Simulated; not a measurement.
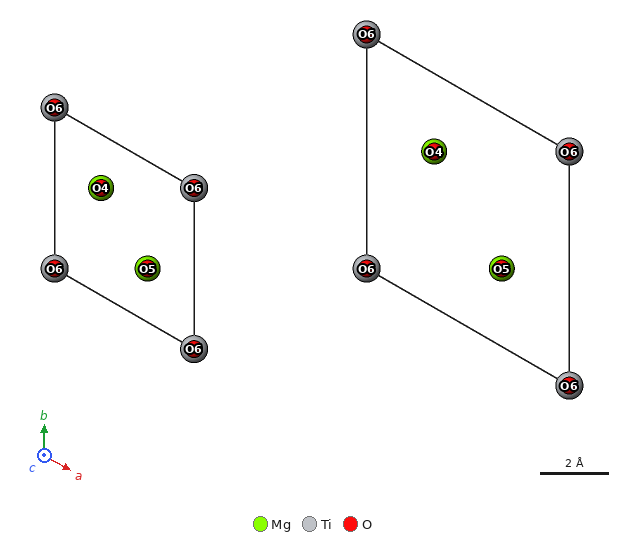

Two geometries of crystalline Mg2TiO3 (a generated structure, set up in P6/mmm) (coarse preliminary run), drawn at one scale. One is the start of a relaxation, the other its converged end. A ball-and-stick model of the cell of the calculation, seen along the c axis.

The calculation used an electronic-structure code, DFT PBE, scalar-relativistic, plane waves, PAW. (plane-wave cutoff 420 eV; k-point mesh 6 × 6 × 4; occupations gaussian; smearing width 0.1 eV; collinear spin; cell and atoms relaxed; force threshold 0.04 eV/Å; at most 70 steps)

Which of the two is the end point?

The right one is the relaxed one. The energy falls by 1645 meV per atom in 17 accepted moves (21 points after the start). All forces vanish by symmetry, so only the cell relaxes. Pressure: −6.27 GPa at the start and 0.12 GPa at the end. At 4 points the geometry stayed and the basis and grid were re-selected for the new cell (energy shift of 78.0 meV per atom at most each time). The atoms keep their places relative to the cell (all moves are under 0.005 Å). Cell: a = b 4.766 → 6.926 Å (+45.3 %), c 4.642 → 3.647 Å (−21.4 %). Volume +65.9 %. Near-neighbour distances that change, for instance: Mg–Mg 2.751 → 3.999 Å, Mg–Ti 2.751 → 3.999 Å, O–Ti 2.321 → 1.824 Å, Mg–O 2.321 → 1.824 Å. The space group stays P6/mmm (No. 191). The program noted that the starting moments weren't kept. The run may lie on a higher electronic state than the lowest, so the end point isn't shown to be the ground-state structure. Cost: 4.3 min on 1 thread of Intel(R) Xeon(R) 6975P-C (Granite Rapids), on a shared host, peak memory 0.54 GiB.
